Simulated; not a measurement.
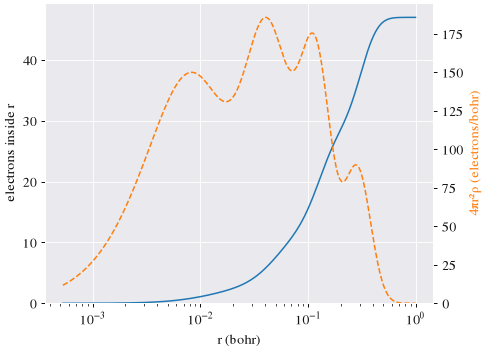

System: Am⁴⁸⁺ (Z = 95, 47 electrons), configuration [Kr] 4d10 4f1 (open shells shared over both j by 2j + 1). Level of theory: Dirac Kohn-Sham, PBE, spin-unpolarised, spherical densities, finite nucleus. Computed with the in-house radial solver.

```
Z 95
configuration [Kr] 4d10 4f1
relativity Dirac
functional pbe,pbe
spin unpolarised
j_filling average
nucleus finite rms 5.9048 fm
c 137.035999084
```

The plot shows the number of electrons inside radius r (solid) and the radial density 4πr²ρ (dashed).

Describe it and give its main numbers.

The count levels off at 47 electrons. Half of them lie within 0.149 bohr, 90 % within 0.371 bohr and 99 % within 0.526 bohr. The radial density has minima at 0.0172, 0.0714 and 0.210 bohr, where the count stands at 2.1, 11.0 and 29.4; these part the shells that the density resolves.

The run behind this took 0.11 s on one thread (processor not recorded).
